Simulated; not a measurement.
**SiNH4Cl: geometry relaxation**

SiNH4Cl, computed with RKS r2SCANh-D4/def2-SVP.

It belongs to a series of runs on one base structure; here: start relaxed. Figures and captions count atoms from 1; the log counts them from 0 in places.

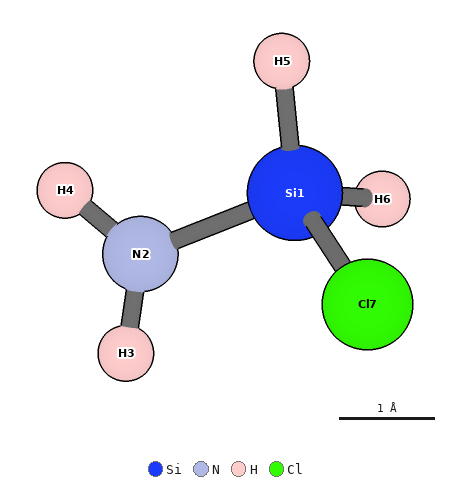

The input geometry (ball-and-stick view, seen at a tilt; atoms are numbered from 1 in the order of the input).

Key numbers

```tsv
quantity	value
outcome	converged
total energy	−21947.4386 eV
mean-field energy	−21947.4070 eV
largest force (length of the vector) at the end	0.012 eV/Å
hardware	2 threads of Intel Xeon @ 2.50GHz (Skylake/Cascade Lake), 32 GiB of memory available, shared host
wall time	17 s (CPU time 31 s)
peak memory	0.17 GiB
```

Input file
```yaml
crystal:
  periodic: [false, false, false]
  atoms:
    - { symbol: Si, position_ang: [0.0, 0.0, 0.0] }
    - { symbol: "N", position_ang: [0.0, 0.0, 1.82] }
    - { symbol: H, position_ang: [-0.877, -0.2713, 2.35] }
    - { symbol: H, position_ang: [0.877, 0.2713, 2.35] }
    - { symbol: H, position_ang: [1.3768, 0.0, -0.4862] }
    - { symbol: H, position_ang: [-0.6877, 1.1914, -0.4862] }
    - { symbol: Cl, position_ang: [-1.0032, -1.7381, -0.7093] }
basis:
  gaussian: { orbitals: def2-SVP }
hamiltonian:
  xc: r2scanh
  dispersion: d4
relax:
  f_tol: 0.02
  max_steps: 40
output:
  orbitals: {}
```

Launch command:
```bash
dft run input.yaml --threads 2 --pin off --max-ram 3072MiB --backend cpu --events-out ev --progress --plain --runs-dir out
```

What the program printed
```
The last accepted step is kept in [file] (removed where the run ends without a failure and the disk answers)
Engine: dft, x86_64-unknown-linux-gnu
Functional definition: r2SCANh
  parameter a = 0.1
  parameter k0 = 0.174
  parameter k1 = 0.065
  parameter a1 = 4.9479
  exchange = (1 - a)*r2scan_x(k0 = k0, k1 = k1, a1 = a1) + a*exact_x
  correlation = r2scan_c
725 factors; integrals over basis functions are off by at most 3.3e-4 eV
mean field evaluation 1: about -21942.1221 eV, gradient 4.9e1 eV
mean field evaluation 2: about -21930.0356 eV, gradient 8.2e1 eV
mean field evaluation 4: about -21946.9377 eV, gradient 2.1e0 eV
mean field evaluation 8: about -21946.9476 eV, gradient 1.7e-1 eV
mean field evaluation 16: about -21946.9477 eV, gradient 3.9e-5 eV
mean field -21946.94771274 eV, -806.5354522679 hartree, gradient 3.9e-5 eV, S^2 0.000000; 0 other end points of the search recorded, 0 dependent functions left out
the calculation of the forces begins
reference -21946.94772020 eV, -806.5354525419 hartree; 21, 21 occupied and 49, 49 virtual orbitals, 725 factors
relax step   1: F+E_penalty+E_count = -21946.97895591 eV  Δ(F+E_penalty+E_count) = +0.000e0 eV  max|allowed force component| = 2.762e0 eV/Å  Δτ_max = 0.0000 Å  (25 SCF iters, accepted)
these checks for a lower state are left out or cut short: starts, cluster_reference, orbital_swaps, neighbouring_geometries, increment
725 factors; integrals over basis functions are off by at most 3.6e-4 eV
mean field -21947.25860226 eV, -806.5468772468 hartree, gradient 8.6e-6 eV, S^2 0.000000; 0 other end points of the search recorded, 0 dependent functions left out
the calculation of the forces begins
reference -21947.25860965 eV, -806.5468775186 hartree; 21, 21 occupied and 49, 49 virtual orbitals, 725 factors
relax step   2: F+E_penalty+E_count = -21947.29013048 eV  Δ(F+E_penalty+E_count) = -3.112e-1 eV  max|allowed force component| = 1.301e0 eV/Å  Δτ_max = 0.1619 Å  (28 SCF iters, accepted)
these checks for a lower state are left out or cut short: starts, cluster_reference, orbital_swaps, neighbouring_geometries, increment
725 factors; integrals over basis functions are off by at most 3.7e-4 eV
mean field -21947.33944143 eV, -806.5498480315 hartree, gradient 2.4e-5 eV, S^2 0.000000; 0 other end points of the search recorded, 0 dependent functions left out
the calculation of the forces begins
reference -21947.33944878 eV, -806.5498483019 hartree; 21, 21 occupied and 49, 49 virtual orbitals, 725 factors
relax step   3: F+E_penalty+E_count = -21947.37106847 eV  Δ(F+E_penalty+E_count) = -8.094e-2 eV  max|allowed force component| = 4.069e-1 eV/Å  Δτ_max = 0.0944 Å  (27 SCF iters, accepted)
these checks for a lower state are left out or cut short: starts, cluster_reference, orbital_swaps, neighbouring_geometries, increment
725 factors; integrals over basis functions are off by at most 3.5e-4 eV
mean field evaluation 32: about -21947.3742 eV, gradient 2.3e-1 eV
mean field -21947.37461215 eV, -806.5511405318 hartree, gradient 1.9e-5 eV, S^2 0.000000; 0 other end points of the search recorded, 0 dependent functions left out
the calculation of the forces begins
reference -21947.37461952 eV, -806.5511408026 hartree; 21, 21 occupied and 49, 49 virtual orbitals, 725 factors
relax step   4: F+E_penalty+E_count = -21947.40623167 eV  Δ(F+E_penalty+E_count) = -3.516e-2 eV  max|allowed force component| = 3.859e-1 eV/Å  Δτ_max = 0.2000 Å  (26 SCF iters, accepted)
these checks for a lower state are left out or cut short: starts, cluster_reference, orbital_swaps, neighbouring_geometries, increment
725 factors; integrals over basis functions are off by at most 3.4e-4 eV
mean field -21947.38409200 eV, -806.5514889098 hartree, gradient 9.7e-6 eV, S^2 0.000000; 0 other end points of the search recorded, 0 dependent functions left out
the calculation of the forces begins
reference -21947.38409937 eV, -806.5514891807 hartree; 21, 21 occupied and 49, 49 virtual orbitals, 725 factors
relax step   5: F+E_penalty+E_count = -21947.41558542 eV  Δ(F+E_penalty+E_count) = -9.354e-3 eV  max|allowed force component| = 2.655e-1 eV/Å  Δτ_max = 0.0903 Å  (25 SCF iters, accepted)
these checks for a lower state are left out or cut short: starts, cluster_reference, orbital_swaps, neighbouring_geometries, increment
725 factors; integrals over basis functions are off by at most 3.6e-4 eV
mean field -21947.39607898 eV, -806.5519294230 hartree, gradient 2.1e-5 eV, S^2 0.000000; 0 other end points of the search recorded, 0 dependent functions left out
the calculation of the forces begins
reference -21947.39608628 eV, -806.5519296915 hartree; 21, 21 occupied and 49, 49 virtual orbitals, 725 factors
relax step   6: F+E_penalty+E_count = -21947.42759496 eV  Δ(F+E_penalty+E_count) = -1.201e-2 eV  max|allowed force component| = 1.957e-1 eV/Å  Δτ_max = 0.2000 Å  (26 SCF iters, accepted)
these checks for a lower state are left out or cut short: starts, cluster_reference, orbital_swaps, neighbouring_geometries, increment
725 factors; integrals over basis functions are off by at most 3.2e-4 eV
mean field -21947.40682076 eV, -806.5523241762 hartree, gradient 8.2e-5 eV, S^2 0.000000; 0 other end points of the search recorded, 0 dependent functions left out
the calculation of the forces begins
reference -21947.40682811 eV, -806.5523244466 hartree; 21, 21 occupied and 49, 49 virtual orbitals, 725 factors
relax step   7: F+E_penalty+E_count = -21947.43834322 eV  Δ(F+E_penalty+E_count) = -1.075e-2 eV  max|allowed force component| = 2.963e-2 eV/Å  Δτ_max = 0.0509 Å  (23 SCF iters, accepted)
these checks for a lower state are left out or cut short: starts, cluster_reference, orbital_swaps, neighbouring_geometries, increment
725 factors; integrals over basis functions are off by at most 3.2e-4 eV
mean field -21947.40702611 eV, -806.5523317226 hartree, gradient 8.2e-6 eV, S^2 0.000000; 0 other end points of the search recorded, 0 dependent functions left out
the calculation of the forces begins
reference -21947.40703346 eV, -806.5523319930 hartree; 21, 21 occupied and 49, 49 virtual orbitals, 725 factors
relax step   8: F+E_penalty+E_count = -21947.43854499 eV  Δ(F+E_penalty+E_count) = -2.018e-4 eV  max|allowed force component| = 1.014e-2 eV/Å  Δτ_max = 0.0075 Å  (21 SCF iters, accepted)
725 factors; integrals over basis functions are off by at most 3.2e-4 eV
mean field evaluation 64: about -21947.4070 eV, gradient 8.2e-6 eV
```

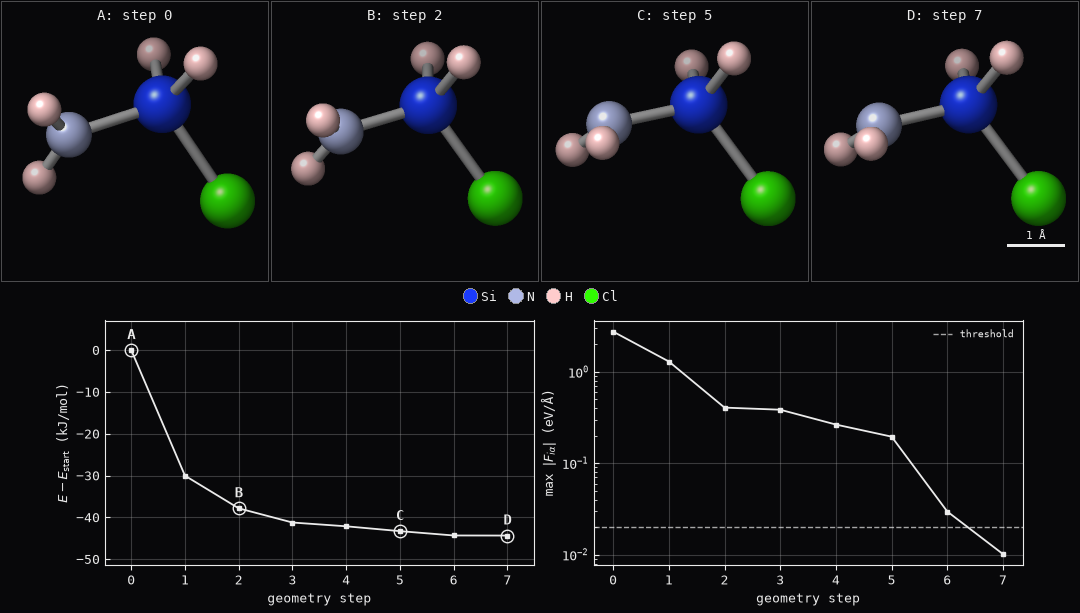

Frames of the relaxation (ball-and-stick view, seen at a tilt) above the curves, on which the letters mark them (the first geometry is step 0 here and step 1 in the log).

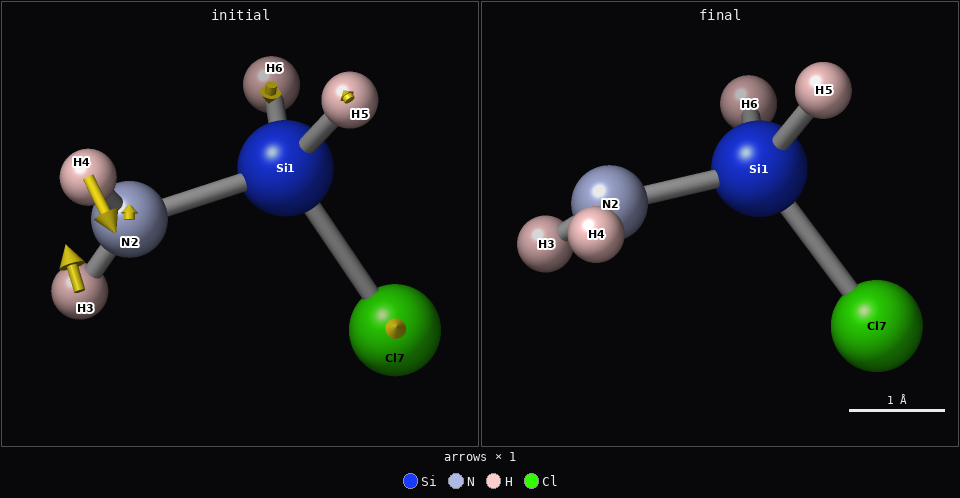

Before (left) and after (right) the relaxation, at one scale (ball-and-stick view, seen at a tilt). The yellow arrows give the displacements, at true length. The atom that moves furthest after the best rigid fit is H4 (0.67 Å). By element the largest moves are H 0.67 Å, Cl 0.24 Å, N 0.17 Å, Si 0.07 Å. Distances before and after: Si1–N2 1.820 → 1.711 Å, N2–H3 1.060 → 1.014 Å, Si1–Cl7 2.128 → 2.090 Å, Si1–H5 1.460 → 1.482 Å. Among the angles that change: H3–N2–H4 120.0° → 110.6°, N2–Si1–Cl7 109.5° → 115.1°, H5–Si1–H6 109.5° → 113.1°. Over 7 geometry steps the energy falls by 44.3 kJ/mol. The largest force component goes from 2.8 to 0.01 eV/Å. (Atoms are counted from 1 in the order of the input.)

```
mean field -21947.40702611 eV, -806.5523317226 hartree, gradient 8.2e-6 eV, S^2 0.000000; 1 other end points of the search recorded, 0 dependent functions left out
the calculation of the forces begins
reference -21947.40703346 eV, -806.5523319930 hartree; 21, 21 occupied and 49, 49 virtual orbitals, 725 factors
Total energy: -21947.43855235 eV, -806.5534902907 hartree
Atom 0 at    -0.010273     0.023541     0.061571 Å, force     0.003891    -0.010143     0.004891 eV/Å
Atom 1 at     0.055289     0.141728     1.767702 Å, force    -0.003973     0.000100    -0.000288 eV/Å
Atom 2 at    -0.799134     0.239648     2.304033 Å, force     0.000153     0.000988     0.000366 eV/Å
Atom 3 at     0.744423    -0.389648     2.287319 Å, force     0.000122    -0.000149     0.000384 eV/Å
Atom 4 at     1.370176     0.141230    -0.464291 Å, force     0.008602     0.001152    -0.004798 eV/Å
Atom 5 at    -0.916690     1.081258    -0.444403 Å, force    -0.007687     0.001811    -0.001529 eV/Å
Atom 6 at    -0.757892    -1.784457    -0.673632 Å, force    -0.001108     0.006240     0.000973 eV/Å
Dipole moment:     0.068676     0.158559     0.413427 e Å
```

Trajectory as extended XYZ (Å, eV, eV/Å), 8 frames, from step=1 to step=8
```
7
Properties=species:S:1:pos:R:3:forces:R:3 step=1 energy=-21946.97896
Si    0.0000    0.0000    0.0000   -0.5569  -0.7905   2.7619
N     0.0000    0.0000    1.8200    0.1101  -0.1071  -1.1331
H    -0.8770   -0.2713    2.3500    1.8859   0.6272  -0.6795
H     0.8770    0.2713    2.3500   -1.8786  -0.6950  -0.7006
H     1.3768    0.0000   -0.4862    0.4622  -0.0690  -0.0740
H    -0.6877    1.1914   -0.4862   -0.4251   0.2059  -0.4459
Cl   -1.0032   -1.7381   -0.7093    0.4024   0.8285   0.2713
7
Properties=species:S:1:pos:R:3:forces:R:3 step=2 energy=-21947.29013
Si    0.0023    0.0329    0.0406   -0.3801  -0.1998   1.3007
N     0.0058    0.0072    1.7989    0.4432   0.1966  -0.9708
H    -0.8469   -0.1803    2.3319    0.6089   0.1520  -0.0806
H     0.8817    0.1102    2.3356   -0.9744  -0.2036  -0.3403
H     1.4037    0.0239   -0.4272    0.1189   0.1076   0.0300
H    -0.7987    1.1290   -0.5750    0.1536   0.0342   0.1090
Cl   -0.9620   -1.6695   -0.6664    0.0300  -0.0870  -0.0479
7
Properties=species:S:1:pos:R:3:forces:R:3 step=3 energy=-21947.37107
Si   -0.0256    0.0145    0.0646    0.0825   0.2137  -0.2291
N     0.0018    0.0466    1.7650    0.3630   0.1122   0.0760
H    -0.8224   -0.1234    2.3195   -0.0369   0.0247   0.2533
H     0.8772    0.0300    2.2858   -0.4069  -0.1091  -0.1148
H     1.3934    0.0554   -0.3745   -0.0252  -0.0025  -0.0294
H    -0.7993    1.1317   -0.5562    0.0398  -0.1257   0.0977
Cl   -0.9391   -1.7016   -0.6660   -0.0163  -0.1131  -0.0537
7
Properties=species:S:1:pos:R:3:forces:R:3 step=4 energy=-21947.40623
Si   -0.0123    0.0311    0.0562   -0.1608  -0.0001  -0.0220
N     0.0002    0.0925    1.7603    0.3101   0.0830   0.3859
H    -0.8286    0.0228    2.3440    0.1186   0.0389  -0.1803
H     0.8405   -0.1663    2.2746   -0.2696   0.0134  -0.1415
H     1.3932    0.0956   -0.4173   -0.0151   0.0119   0.0588
H    -0.8465    1.1114   -0.5317    0.0286  -0.0225   0.0424
Cl   -0.8604   -1.7339   -0.6477   -0.0117  -0.1247  -0.1432
7
Properties=species:S:1:pos:R:3:forces:R:3 step=5 energy=-21947.41558
Si   -0.0273    0.0151    0.0689   -0.0331   0.0509  -0.1319
N     0.0105    0.1084    1.7731    0.2354  -0.0453   0.2655
H    -0.8096    0.1066    2.3707    0.0428   0.0238  -0.1510
H     0.8353   -0.2039    2.2828   -0.2418   0.0189  -0.1561
H     1.3706    0.0783   -0.4131    0.0777   0.0647   0.0621
H    -0.8720    1.0841   -0.5149   -0.0185   0.0557   0.0838
Cl   -0.8216   -1.7354   -0.7292   -0.0625  -0.1688   0.0276
7
Properties=species:S:1:pos:R:3:forces:R:3 step=6 energy=-21947.42760
Si   -0.0162    0.0207    0.0578    0.1233   0.1027   0.0681
N     0.0678    0.1630    1.7594   -0.0889  -0.0301  -0.0522
H    -0.7984    0.2232    2.2776   -0.0603  -0.0036   0.1828
H     0.7558   -0.3859    2.2597    0.0167  -0.0183   0.1009
H     1.3826    0.1370   -0.4114   -0.0018  -0.0171  -0.1957
H    -0.9298    1.0748   -0.4371    0.0121   0.0323  -0.0744
Cl   -0.7759   -1.7795   -0.6677   -0.0011  -0.0660  -0.0295
7
Properties=species:S:1:pos:R:3:forces:R:3 step=7 energy=-21947.43834
Si   -0.0091    0.0235    0.0614   -0.0267   0.0296  -0.0242
N     0.0548    0.1451    1.7670    0.0199  -0.0192   0.0128
H    -0.7982    0.2409    2.3059   -0.0089   0.0025  -0.0079
H     0.7423   -0.3936    2.2813    0.0051   0.0043   0.0193
H     1.3741    0.1420   -0.4613   -0.0245  -0.0044  -0.0015
H    -0.9199    1.0805   -0.4441    0.0262  -0.0214   0.0002
Cl   -0.7581   -1.7851   -0.6719    0.0089   0.0085   0.0014
7
Properties=species:S:1:pos:R:3:forces:R:3 step=8 energy=-21947.43855
Si   -0.0103    0.0235    0.0616    0.0039  -0.0101   0.0049
N     0.0553    0.1417    1.7677   -0.0040   0.0001  -0.0003
H    -0.7991    0.2396    2.3040    0.0002   0.0010   0.0004
H     0.7444   -0.3896    2.2873    0.0001  -0.0001   0.0004
H     1.3702    0.1412   -0.4643    0.0086   0.0012  -0.0048
H    -0.9167    1.0813   -0.4444   -0.0077   0.0018  -0.0015
Cl   -0.7579   -1.7845   -0.6736   -0.0011   0.0062   0.0010
```

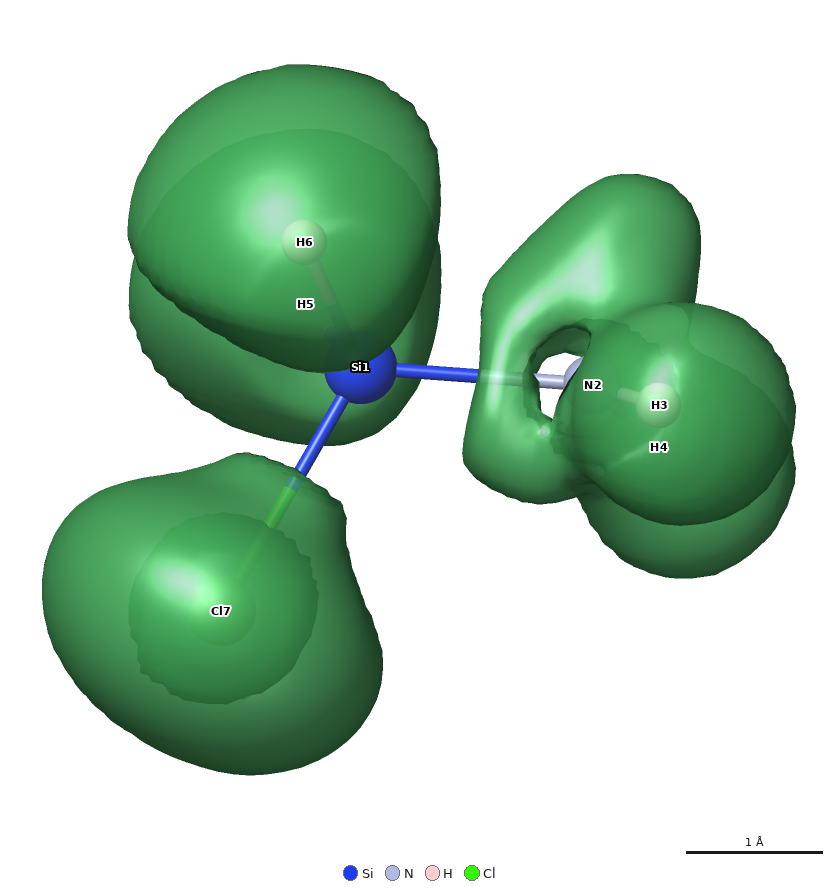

Isosurface of the ELF at 0.75 (green), seen from the side. Core shells and regions of very low density are left out. Values along some short contacts: Si–Cl (2.09 Å): the ELF peaks at about 0.90 between the atoms (a shared but strongly polarised pair).

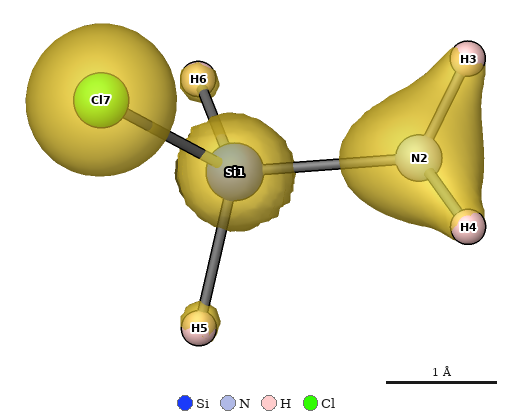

Isosurface of the electron density at 1.5 e/Å³ (yellow), seen at a tilt. At this value the surface falls into five separate pieces. It is pinched off along the Si–N (1.71 Å), Si–Cl (2.09 Å) and Si–H (1.48 Å) contacts. On the grid the lowest density along these lines, outside the cores, is 0.9 e/Å³ (Si–N, 1.71 Å), 0.58 e/Å³ (Si–Cl, 2.09 Å), 2.2 e/Å³ (N–H, 1.01 Å) and 0.78 e/Å³ (Si–H, 1.48 Å).
